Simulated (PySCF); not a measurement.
**Two runs on C$_{3}$H$_{8}$B**

System: C$_{3}$H$_{8}$B, charge −1.
Method of the first run: GIAO PBE0/pcSseg-2 NMR shielding, non-relativistic, gas phase (PySCF 2.14.0).

The geometry comes from this level: PBE0-D3(BJ)/def2-SVP. Text and figures count atoms from 1; the logs count them from 0 in places.

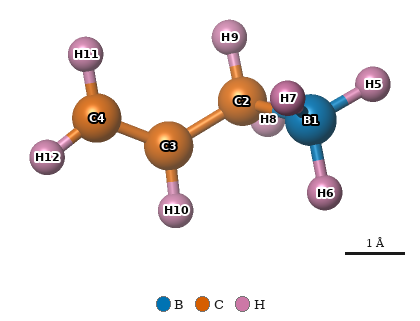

Figure 1. The input geometry (ball-and-stick view, seen at a tilt; atoms are numbered from 1 in the order of the input).

## Input file, the first run
```
{"job": {"kind": "nmr", "xc": "PBE0", "basis": "pcSseg-2", "pop": false}, "charge": -1, "multiplicity": 1}
B      1.355815    -0.298194    -0.462614
C      0.338295     0.688335     0.414533
C     -1.087587     0.443925     0.113469
C     -2.043377    -0.035037     0.926430
H      2.541648     0.018916    -0.220119
H      1.137592    -0.146604    -1.687173
H      1.171686    -1.495164    -0.160160
H      0.585431     1.732662     0.135998
H      0.517537     0.589011     1.502203
H     -1.370625     0.633597    -0.934296
H     -1.829989    -0.268764     1.976696
H     -3.056937    -0.246029     0.567260
```

The first line tells a small driver script what to run in PySCF; the rest is the geometry in Å.

Hardware: 1 CPU thread, shared host.

## Output (the first run)
```
coarse grid: 9304 points
cycle   1  E = -143.7250669216  dE =  4.929e-02  |g| = 5.470e-01  |ddm| = 2.113e+00
cycle   2  E = -143.6759474824  dE =  4.912e-02  |g| = 6.948e-01  |ddm| = 1.821e+00
cycle   3  E = -143.8311036855  dE = -1.552e-01  |g| = 1.045e-01  |ddm| = 1.206e+00
cycle   4  E = -143.8335163090  dE = -2.413e-03  |g| = 3.979e-02  |ddm| = 8.959e-02
cycle   5  E = -143.8338932462  dE = -3.769e-04  |g| = 1.085e-02  |ddm| = 3.519e-02
cycle   6  E = -143.8339226621  dE = -2.942e-05  |g| = 2.426e-03  |ddm| = 9.135e-03
cycle   7  E = -143.8339239920  dE = -1.330e-06  |g| = 3.956e-04  |ddm| = 1.948e-03
final grid: 87808 points
cycle   8  E = -143.8388381610  dE = -7.353e-05  |g| = 5.971e-03  |ddm| = 6.205e-02
cycle   9  E = -143.8388340813  dE =  4.080e-06  |g| = 7.024e-03  |ddm| = 1.209e-02
cycle  10  E = -143.8388479208  dE = -1.384e-05  |g| = 8.063e-04  |ddm| = 6.845e-03
cycle  11  E = -143.8388480564  dE = -1.357e-07  |g| = 3.554e-04  |ddm| = 7.637e-04
cycle  12  E = -143.8388480883  dE = -3.191e-08  |g| = 6.018e-05  |ddm| = 2.778e-04
cycle  13  E = -143.8388480893  dE = -9.353e-10  |g| = 1.183e-05  |ddm| = 6.571e-05
converged SCF energy = -143.8388480893

GIAO shielding tensors (ppm)
atom      isotropic    diamagn.    paramagn.     s11        s22        s33       span
  0 B      132.210     182.613     -50.403    120.680    126.700    149.251     28.571
  1 C      145.827     237.686     -91.859    124.176    145.788    167.518     43.342
  2 C        7.418     249.463    -242.045   -134.683     12.434    144.504    279.186
  3 C       86.333     252.346    -166.013    -13.542    124.525    148.015    161.556
  4 H       30.164      29.488       0.676     28.307     28.638     33.548      5.241
  5 H       30.352      29.688       0.664     28.635     29.230     33.190      4.555
  6 H       30.655      29.521       1.134     28.697     29.725     33.542      4.845
  7 H       29.876      29.374       0.502     26.612     28.867     34.148      7.536
  8 H       29.914      30.686      -0.772     26.952     29.949     32.842      5.890
  9 H       24.501      31.686      -7.184     20.706     24.746     28.051      7.344
 10 H       27.000      32.293      -5.293     24.718     26.066     30.217      5.499
 11 H       27.305      30.900      -3.595     24.542     25.965     31.410      6.868
```

For the second run the input was changed thus:
```diff
-"basis": "pcSseg-2"
-"pop": false
+"basis": "pcSseg-1"
```

What does this change do to the results?

The total energy of the second run is 45.1 kcal/mol higher, which measures the change of settings and not a stability. The HOMO goes from −2.00 to −1.90 eV. The LUMO goes from 4.52 to 5.04 eV. Of all shieldings, the largest change is that of C3, by +6.2 ppm. The number of SCF iterations is the same. The basis functions go from 256 to 108.

## Output (the second run)
```
coarse grid: 9304 points
cycle   1  E = -143.6422100531  dE =  5.816e-02  |g| = 5.220e-01  |ddm| = 2.806e+00
cycle   2  E = -143.6199655590  dE =  2.224e-02  |g| = 6.159e-01  |ddm| = 1.516e+00
cycle   3  E = -143.7399220740  dE = -1.200e-01  |g| = 9.823e-02  |ddm| = 8.107e-01
cycle   4  E = -143.7421701151  dE = -2.248e-03  |g| = 3.135e-02  |ddm| = 9.678e-02
cycle   5  E = -143.7424021391  dE = -2.320e-04  |g| = 1.003e-02  |ddm| = 3.190e-02
cycle   6  E = -143.7424273590  dE = -2.522e-05  |g| = 1.889e-03  |ddm| = 8.544e-03
cycle   7  E = -143.7424281911  dE = -8.320e-07  |g| = 2.894e-04  |ddm| = 1.942e-03
final grid: 87808 points
cycle   8  E = -143.7669190729  dE = -2.125e-05  |g| = 5.757e-03  |ddm| = 2.178e-02
cycle   9  E = -143.7669162828  dE =  2.790e-06  |g| = 6.572e-03  |ddm| = 1.210e-02
cycle  10  E = -143.7669284113  dE = -1.213e-05  |g| = 7.725e-04  |ddm| = 6.751e-03
cycle  11  E = -143.7669285589  dE = -1.476e-07  |g| = 1.674e-04  |ddm| = 7.247e-04
cycle  12  E = -143.7669285659  dE = -6.941e-09  |g| = 4.761e-05  |ddm| = 1.811e-04
cycle  13  E = -143.7669285664  dE = -5.739e-10  |g| = 9.853e-06  |ddm| = 4.637e-05
converged SCF energy = -143.7669285664

GIAO shielding tensors (ppm)
atom      isotropic    diamagn.    paramagn.     s11        s22        s33       span
  0 B      134.496     184.260     -49.764    123.960    129.622    149.906     25.946
  1 C      148.019     244.188     -96.169    126.712    147.958    169.388     42.675
  2 C       13.656     254.561    -240.905   -124.186     18.761    146.394    270.580
  3 C       87.733     254.552    -166.818    -11.779    126.325    148.654    160.432
  4 H       30.276      29.563       0.712     28.362     28.706     33.759      5.397
  5 H       30.441      29.697       0.744     28.514     29.376     33.433      4.920
  6 H       30.629      29.495       1.135     28.334     29.803     33.752      5.419
  7 H       30.004      30.081      -0.077     26.623     28.905     34.485      7.862
  8 H       30.077      31.385      -1.308     26.987     30.036     33.208      6.222
  9 H       24.821      31.936      -7.114     21.453     24.912     28.098      6.646
 10 H       27.113      31.931      -4.818     24.766     26.029     30.543      5.777
 11 H       27.425      30.366      -2.941     24.480     26.083     31.711      7.231
```

## The two runs side by side

```tsv
quantity	the first run	the second run
outcome	converged	converged
total energy (hartree)	−143.838848	−143.766929
HOMO (eV)	−2.00	−1.90
LUMO (eV)	4.52	5.04
shielding of B1 (ppm)	132.2	134.5
shielding of C2 (ppm)	145.8	148.0
shielding of C3 (ppm)	7.4	13.7
shielding of C4 (ppm)	86.3	87.7
shielding of H8 (ppm)	29.9	30.0
shielding of H9 (ppm)	29.9	30.1
shielding of H10 (ppm)	24.5	24.8
SCF iterations	13	13
basis functions	256	108
wall time (shared host)	20 s	5.8 s
```
